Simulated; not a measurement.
**C2H6AlN (SMILES [CH3][AlH][CH]=N): density, localisation and related maps**

The calculation's input:

```
crystal:
  periodic: [false, false, false]
  atoms:
    - { symbol: C, position_ang: [-1.5566, 0.5945, -0.5152] }
    - { symbol: Al, position_ang: [-0.2088, -0.7789, -0.5178] }
    - { symbol: C, position_ang: [1.4137, -0.5107, 0.5024] }
    - { symbol: "N", position_ang: [1.6915, 0.5809, 1.1769] }
    - { symbol: H, position_ang: [-1.1754, 1.5708, -0.9532] }
    - { symbol: H, position_ang: [-1.9596, 0.8306, 0.5081] }
    - { symbol: H, position_ang: [-2.4293, 0.3157, -1.1558] }
    - { symbol: H, position_ang: [-0.385, -2.1056, -1.353] }
    - { symbol: H, position_ang: [2.2117, -1.2693, 0.5616] }
    - { symbol: H, position_ang: [2.481, 0.7208, 1.749] }
basis:
  gaussian: { orbitals: def2-SVP }
hamiltonian:
  xc: pbe0
  dispersion: d4
relax:
  f_tol: 0.015
  max_steps: 40
output:
  orbitals: {}
```

Launched as:

```sh
dft run input.yaml --threads 1 --pin off --max-ram 2048MiB --backend cpu --events-out ev --progress --plain --runs-dir out
```

The fields are those of the relaxed geometry.

All numbers below come from RKS PBE0-D4/def2-SVP.

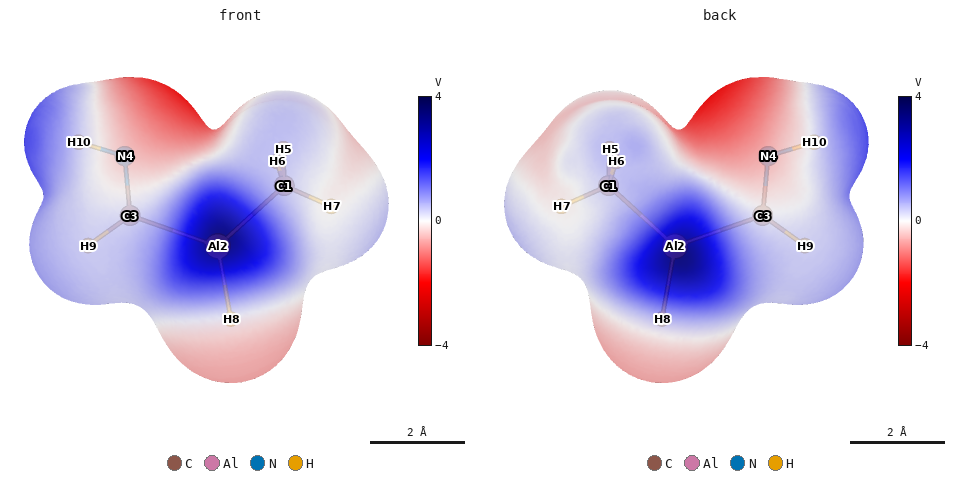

Figure 1. The electrostatic potential painted on the density surface at 0.002 e/bohr³, seen from the front and from behind; the colour scale runs from red (negative) to blue (positive).

**Where is the surface potential most negative and most positive?**

The most negative region (about −1.9 V, or −44 kcal/mol for a unit charge) lies over N4, the most positive (about +3.3 V, or +76 kcal/mol for a unit charge) over Al2. N4 is a likely acceptor of a hydrogen bond.

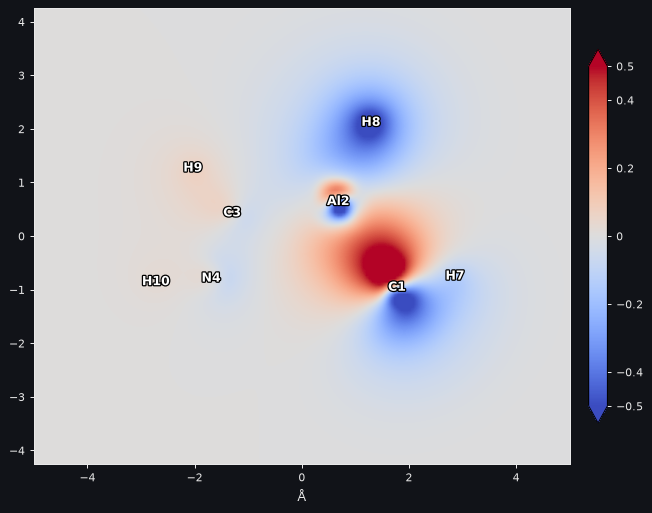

Figure 2. The HOMO−1 on the plane of atoms Al2, C3 and H9 (values in Å⁻³ᐟ²; the overall sign is arbitrary).

**Describe this orbital and give its energy.**

By Hirshfeld shares it lies mainly on C1 (about 40 %), Al2 (about 25 %) and H8 (about 25 %). Its energy is −7.96 eV.

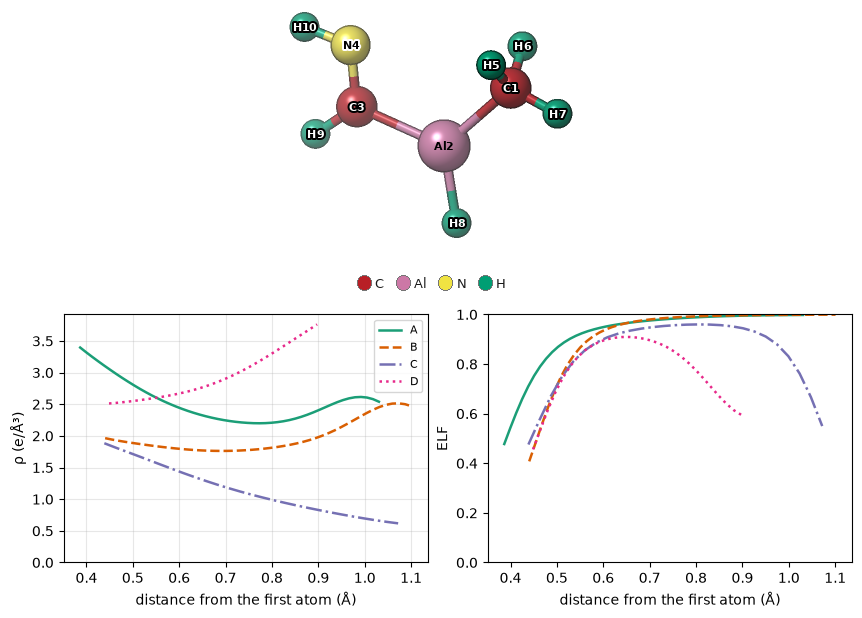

Figure 3. Electron density and electron localisation function along straight lines between neighbouring atoms. The curves leave out the atomic cores. The structure is drawn too.

**Which curve belongs to which contact (C–Al, C–H, C–N and N–H)? The first atom named is at distance zero.**

Curve A: N–H (1.03 Å): ρ at the midpoint is about 2.7 e/Å³; the ELF climbs to about 1 towards the hydrogen, as it does in any bond to H: an ordinary covalent bond to hydrogen. Curve B: C–H (1.10 Å): the density is about 1.8 e/Å³ at the midpoint; the ELF climbs to about 1 towards the hydrogen; an ordinary covalent bond to hydrogen. Curve C: C–Al (1.95 Å): the density is about 0.73 e/Å³ at the midpoint; the ELF peaks at about 0.95 between the atoms (a polar covalent bond). Curve D: C–N (1.28 Å): ρ is about 2.7 e/Å³ halfway; the ELF peaks at about 0.90 between the atoms (a covalent bond).

Run time: the PBE0-D4/def2-SVP relaxation behind this (10 atoms in its input) needed 30 s of wall time on one thread of Arm Neoverse V2, with a peak memory of 0.17 GiB. The host was shared, and the program was a development build.
